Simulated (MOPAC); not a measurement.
**C2H3IO (SMILES O/C=C\I) at PM6-D3**

Aim: the vertical ionisation energy of C2H3IO at PM6-D3, from 2 runs. 

The results are computed with MOPAC 23.2.5.

2 further runs of the same task are left out: 2 set aside as unsound or not needed.

### Step 1. The structure to begin with

C2H3IO has 7 atoms, charge 0, and is taken as a singlet. As SMILES, `O/C=C\I`. The shape was relaxed beforehand at PM6-D3. This is one conformer, not always the lowest.

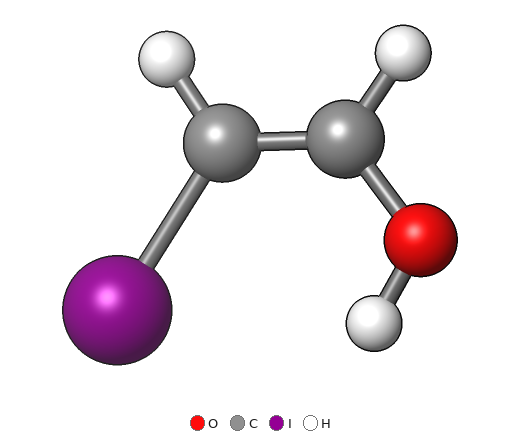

The structure, seen from a chosen angle (oxygen red, carbon grey, iodine purple, hydrogen white).

### Step 2. The harmonic vibrations at PM6-D3

The input, calc.mop:

```
singlet thermo(200,600,200) force pm6-d3 threads=1 aux(precision=6)
C2H3IO frequencies

O -0.726515 1 1.346128 1 0.161700 1
C 0.365162 1 0.548555 1 0.291174 1
C 0.460036 1 -0.731736 1 -0.074407 1
I -1.094112 1 -1.809448 1 -0.947524 1
H -1.508514 1 0.869381 1 -0.257173 1
H 1.160767 1 1.143720 1 0.751595 1
H 1.358652 1 -1.321567 1 0.052901 1
```

The run is started by

```bash
$ mopac calc.mop
```

calc.out:

```text
MOPAC v23.2.5
PM6-D3 CALCULATION RESULTS
[...]
           Empirical Formula: C2 H3 O I  =     7 atoms
      MOLECULAR POINT GROUP   :   Cs
[...]
 DIPOLE           X         Y         Z       TOTAL
 POINT-CHG.     0.517    -1.112     0.000     1.226
 HYBRID        -0.476     0.843     0.000     0.968
 SUM            0.041    -0.269     0.000     0.272
          GRADIENT NORM =   0.01884
[...]
          ZERO POINT ENERGY      26.216 KCAL/MOL
[...]
 FREQUENCY           164.45         O 1 -- C 2         +32.1% (330.0%)      0.1%
[...]
 FREQUENCY           306.32         C 2 -- C 3         +36.0% (130.2%)      0.0%
[...]
 FREQUENCY          1749.14         C 2 -- C 3         +39.3% ( 98.8%)     99.8%
[...]
 FREQUENCY          2496.26         O 1 -- H 5         +98.9% ( 99.5%)     97.6%
[...]
 FREQUENCY          2715.73         C 2 -- H 6         +92.7% ( 97.9%)    100.0%
[...]
 FREQUENCY          2750.57         C 3 -- H 7         +94.1% ( 98.0%)     99.9%
[...]
   TEMP. (K)   PARTITION FUNCTION   H.O.F.    ENTHALPY  HEAT CAPACITY ENTROPY
                                   KCAL/MOL   CAL/MOLE    CAL/K/MOL  CAL/K/MOL
 298.00  VIB.     0.3128D+01                  1141.6907     9.0217     6.0974
         ROT.     0.1249D+06                   888.2803     2.9808    26.3006
         INT.     0.3906D+06                  2029.9710    12.0026    32.3979
         TRA.     0.2142D+28                  1480.4672     4.9680    41.2966
         TOT.                      -19.806    3510.4382    16.9706    73.6945
 200.00  VIB.     0.1739D+01                   428.6581     5.4854     3.2428
         ROT.     0.6865D+05                   596.1613     2.9808    25.1119
[...]
           FORCE CONSTANT IN CARTESIAN COORDINATES (Millidynes/A)
    ATOM   CHEMICAL       X               Y               Z
   NUMBER   SYMBOL  FORCE CONSTANT  FORCE CONSTANT  FORCE CONSTANT
      1       O        7.294361        4.144963        0.446048
      2       C       10.403197       11.134826        1.906761
      3       C        8.437115        9.057613        1.272798
      4       I        0.450625        2.502911        0.078994
      5       H        1.657977        2.722338        0.140584
      6       H        1.176611        3.784096        0.339789
      7       H        4.205529        0.686635        0.304272
[...]
 * JOB ENDED NORMALLY *
[...]
```

It took 0.14 s on 1 thread of Arm Neoverse V2, shared host.

### Step 3. The doublet cation: a single-point energy at PM6-D3

The input, c2h3io.mop:

```
PM6-D3 CHARGE=1 1SCF UHF DISP THREADS=1 AUX(PRECISION=6)
job C2H3IO

O -0.726515 1 1.346128 1 0.161700 1
C 0.365162 1 0.548555 1 0.291174 1
C 0.460036 1 -0.731736 1 -0.074407 1
I -1.094112 1 -1.809448 1 -0.947524 1
H -1.508514 1 0.869381 1 -0.257173 1
H 1.160767 1 1.143720 1 0.751595 1
H 1.358652 1 -1.321567 1 0.052901 1
```

The run is started by

```bash
$ mopac c2h3io.mop
```

c2h3io.out:

```text
MOPAC v23.2.5
PM6-D3 CALCULATION RESULTS
[...]
           Empirical Formula: C2 H3 O I  =     7 atoms
      MOLECULAR POINT GROUP   :   Cs
[...]
     SCF FIELD WAS ACHIEVED
[...]
                              SUM =        193.66494 KCAL/MOL = FINAL HEAT OF FORMATION
          TOTAL ENERGY            =       -816.23595 EV
          ELECTRONIC ENERGY       =      -2137.09606 EV
          CORE-CORE REPULSION     =       1320.86011 EV
          COSMO AREA              =        113.29 SQUARE ANGSTROMS
          COSMO VOLUME            =        101.06 CUBIC ANGSTROMS
          IONIZATION POTENTIAL    =         15.577915 EV
          ALPHA SOMO LUMO (EV)    =        -15.963 -7.087
          BETA  SOMO LUMO (EV)    =        -15.578 -9.019
          NO. OF ALPHA ELECTRONS  =         12
          NO. OF BETA  ELECTRONS  =         11
          MOLECULAR WEIGHT        =        169.9496         POINT GROUP:  Cs
[...]
                             CARTESIAN COORDINATES
   1    O       -0.726515000     1.346128000     0.161700000
   2    C        0.365162000     0.548555000     0.291174000
   3    C        0.460036000    -0.731736000    -0.074407000
   4    I       -1.094112000    -1.809448000    -0.947524000
   5    H       -1.508514000     0.869381000    -0.257173000
   6    H        1.160767000     1.143720000     0.751595000
   7    H        1.358652000    -1.321567000     0.052901000
           Empirical Formula: C2 H3 O I  =     7 atoms
      MOLECULAR POINT GROUP   :   Cs
[...]
              NET ATOMIC CHARGES AND DIPOLE CONTRIBUTIONS
  ATOM NO.   TYPE          CHARGE      No. of ELECS.   s-Pop       p-Pop       d-Pop
    1          O          -0.215344        6.2153     1.82898     4.38637
    2          C           0.285666        3.7143     1.13976     2.57458
    3          C          -0.304384        4.3044     1.13926     3.16512
    4          I           0.409555        6.5904     1.97610     4.60818     0.00616
    5          H           0.340348        0.6597     0.65965
    6          H           0.229763        0.7702     0.77024
    7          H           0.254396        0.7456     0.74560
 DIPOLE           X         Y         Z       TOTAL
 POINT-CHG.     2.847     3.863     2.187     5.273
 HYBRID        -0.934    -0.509    -0.481     1.167
 SUM            1.913     3.354     1.706     4.221
[...]
                    (S**2)  =    0.762659
[...]
 * JOB ENDED NORMALLY *
[...]
```

Wall time 0.04 s (1 thread of Arm Neoverse V2, shared host).

### Step 4. Outcome

At PM6-D3:

```
                                          quantity           value
                  run 2, PM6-D3: heat of formation  -19.8 kcal/mol
         run 2, PM6-D3: lowest harmonic wavenumber        164 cm⁻¹
        run 2, PM6-D3: highest harmonic wavenumber       2751 cm⁻¹
                  run 2, PM6-D3: zero-point energy    109.7 kJ/mol
                      doublet cation: total energy    -29.99612 Eh
        doublet cation: HOMO energy (over α and β)       -15.58 eV
        doublet cation: LUMO energy (over α and β)        -9.02 eV
                 doublet cation: dispersion energy    -5.23 kJ/mol
                 doublet cation: heat of formation  193.7 kcal/mol
                              doublet cation: ⟨S²⟩           0.763
vertical ionisation energy (to the doublet cation)        9.257 eV
```

In words: The vertical ionisation energy comes to 9.26 eV (213 kcal/mol). All 15 modes (run 2, PM6-D3) are real, so the shape is a minimum at this level.
